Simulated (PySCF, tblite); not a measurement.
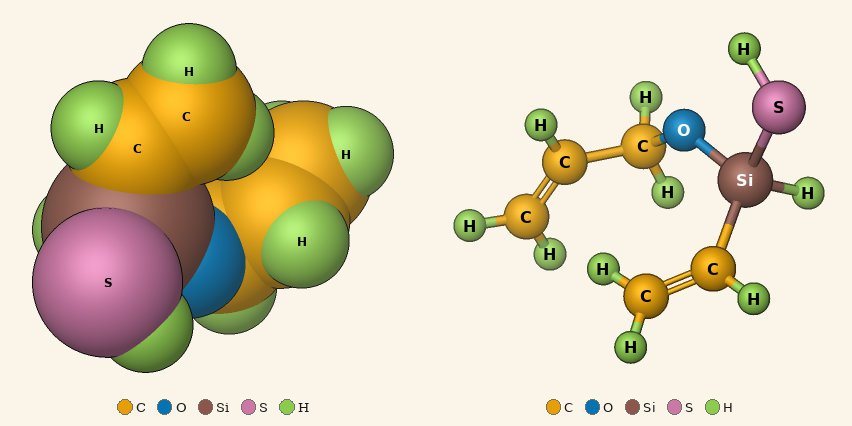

Two views of one molecule.

The computed structure is the end point of a GFN2-xTB optimisation. A GFN2-xTB frequency run at this geometry shows a minimum.

Describe the molecule.

Formula C5H10OSSi. SMILES: `C=CCO[Si@@H](S)C=C`. It has no ring. Among its groups: alkene, Si–H bond, Si–O bond. The point group is C1. Coordination: 4 C trigonal planar; 1 C tetrahedral; 1 O bent; 1 Si tetrahedral; 1 S bent.

More results for the same structure follow; atom numbers are the same in all pictures, views and colours differ.

## Shape

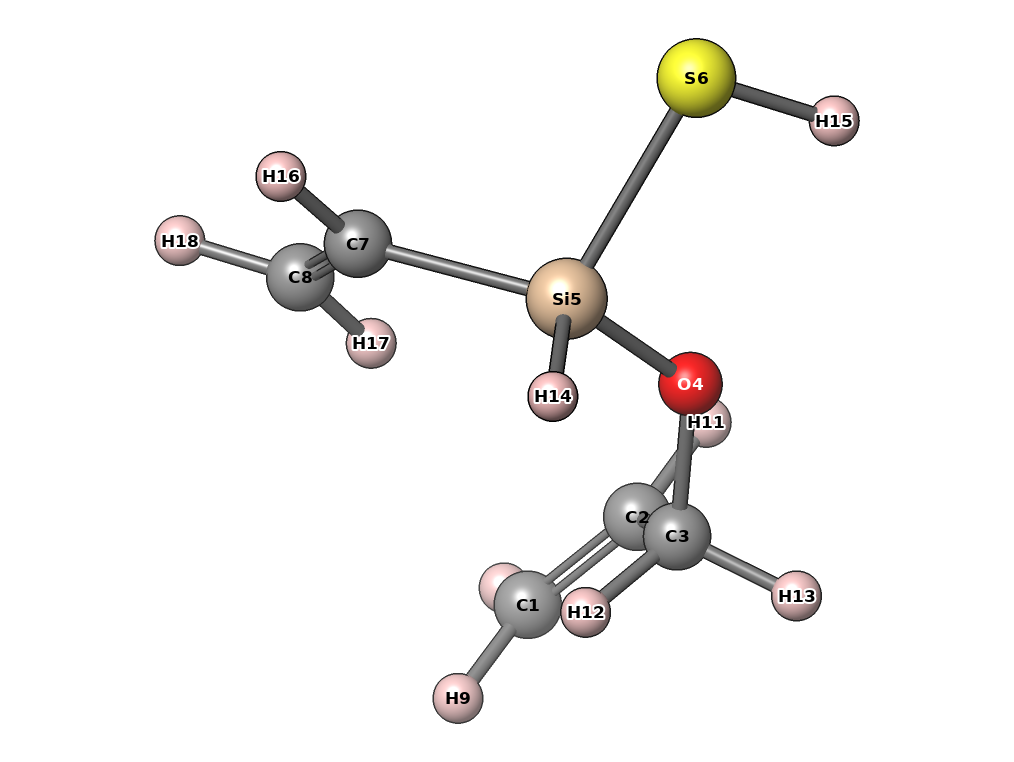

C2 lies behind C3. The molecule seen a little off the C3–C2 bond, C3 in front. Depth is shown by fading: the farther an atom, the more it takes the colour of the background. A GFN2-xTB frequency run at this geometry shows a minimum.

What is the torsion angle O4–C3–C2–C1? The sign is positive where the front bond must turn clockwise to cover the back bond.

Answer. −136°, anticlinal.

## NMR shielding

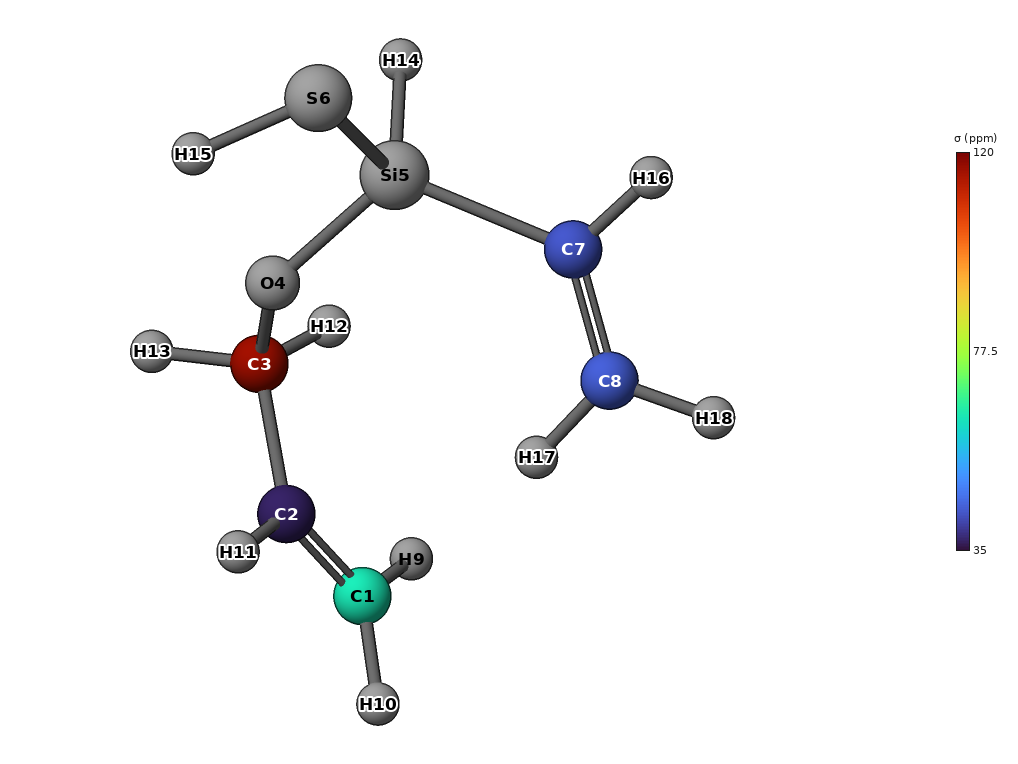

Atoms are coloured by their isotropic NMR shieldings (C only, the others grey). A GFN2-xTB frequency run at this geometry shows a minimum. Method: GIAO PBE0/pcSseg-1 NMR shielding, non-relativistic, gas phase (PySCF 2.14.0).

Which C atom is the most shielded (lowest chemical shift)?

Answer. C3 (116.0 ppm).

Which C atom is the least shielded (highest chemical shift)?

Answer. C2 (37.0 ppm).

How wide is the range of C shifts?

Answer. 79.0 ppm.

Give the isotropic NMR shieldings of the C atoms atom by atom.

```tsv
atom	σ (ppm)
C1	63.9
C2	37.0
C3	116.0
C7	43.1
C8	44.2
```

## Electronic properties

A GFN2-xTB frequency run at this geometry shows a minimum. Properties computed with PBE0/pcSseg-1, gas phase (PySCF 2.14.0).

Estimate the dipole moment.

Answer. 3.15 D.

Give the HOMO energy (Kohn–Sham orbital) at this level.

Answer. −7.06 eV.

What is the HOMO–LUMO gap?

Answer. 6.55 eV.

## Bond orders

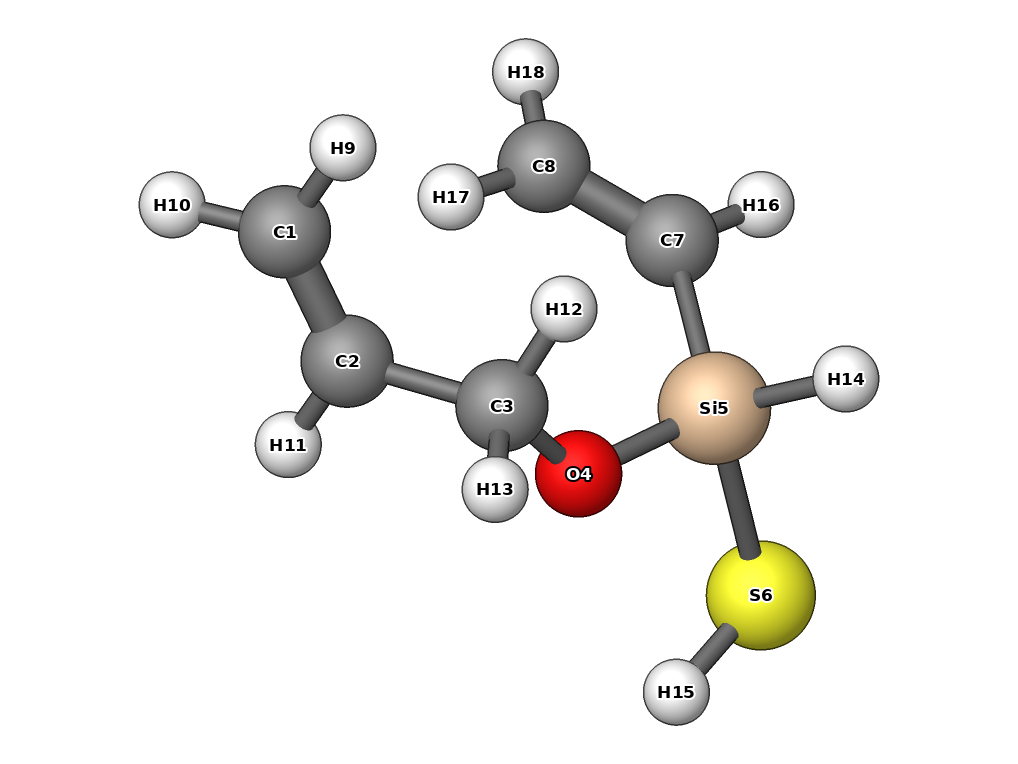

The thickness of each stick grows with its Mayer bond order. A GFN2-xTB frequency run at this geometry shows a minimum. Method: PBE0/pcSseg-1 (PySCF 2.14.0).

List the Mayer bond orders of C1–C2, C2–C3, C3–O4, O4–Si5, Si5–S6, Si5–C7, C7–C8 (bonds between heavy atoms, one of each equivalent set).

```json
{"bond": "C1–C2", "Mayer order": "1.97", "length (Å)": "1.319"}
{"bond": "C2–C3", "Mayer order": "1.03", "length (Å)": "1.497"}
{"bond": "C3–O4", "Mayer order": "0.86", "length (Å)": "1.405"}
{"bond": "O4–Si5", "Mayer order": "0.98", "length (Å)": "1.619"}
{"bond": "Si5–S6", "Mayer order": "1.00", "length (Å)": "2.147"}
{"bond": "Si5–C7", "Mayer order": "0.86", "length (Å)": "1.881"}
{"bond": "C7–C8", "Mayer order": "2.00", "length (Å)": "1.325"}
```

## Quadrupole coupling

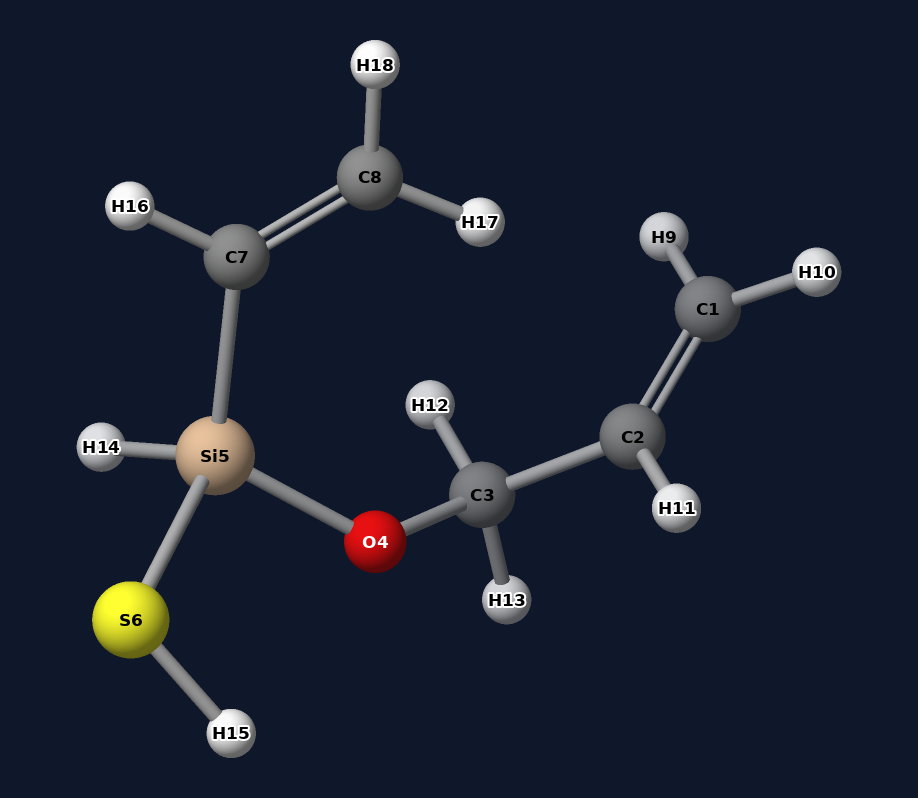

A GFN2-xTB frequency run at this geometry shows a minimum. Electric field gradients from the ground-state density, PBE0/pcSseg-1 (PySCF 2.14.0), non-relativistic apart from any core potentials.

Give the largest field-gradient component, the quadrupole coupling constant and the asymmetry for 17O at O4 (Q = −25.6 mb), 33S at S6 (Q = −67.81 mb), 2H at H9 (Q = 2.86 mb), 2H at H10 (Q = 2.86 mb), 2H at H11 (Q = 2.86 mb), 2H at H12 (Q = 2.86 mb).

```json
{"atom": "O4", "V_zz (a.u.)": "1.727", "e²qQ/h (MHz)": "−10.39", "η": "0.37"}
{"atom": "S6", "V_zz (a.u.)": "−2.047", "e²qQ/h (MHz)": "32.6", "η": "0.89"}
{"atom": "H9", "V_zz (a.u.)": "0.334", "e²qQ/h (MHz)": "0.224", "η": "0.05"}
{"atom": "H10", "V_zz (a.u.)": "0.337", "e²qQ/h (MHz)": "0.227", "η": "0.05"}
{"atom": "H11", "V_zz (a.u.)": "0.324", "e²qQ/h (MHz)": "0.218", "η": "0.05"}
{"atom": "H12", "V_zz (a.u.)": "0.290", "e²qQ/h (MHz)": "0.195", "η": "0.10"}
```

The geometry is semi-empirical. Around Si such bond lengths and angles can be off by a tenth of an ångström or more and by several degrees, and values that hang on the shape move with them.

Wall times with 18 atoms in the input: PBE0/pcSseg-1 NMR shielding in PySCF, 2 min, on one thread of Intel Xeon at 2.5 GHz. The hosts were shared, so the times are rough.
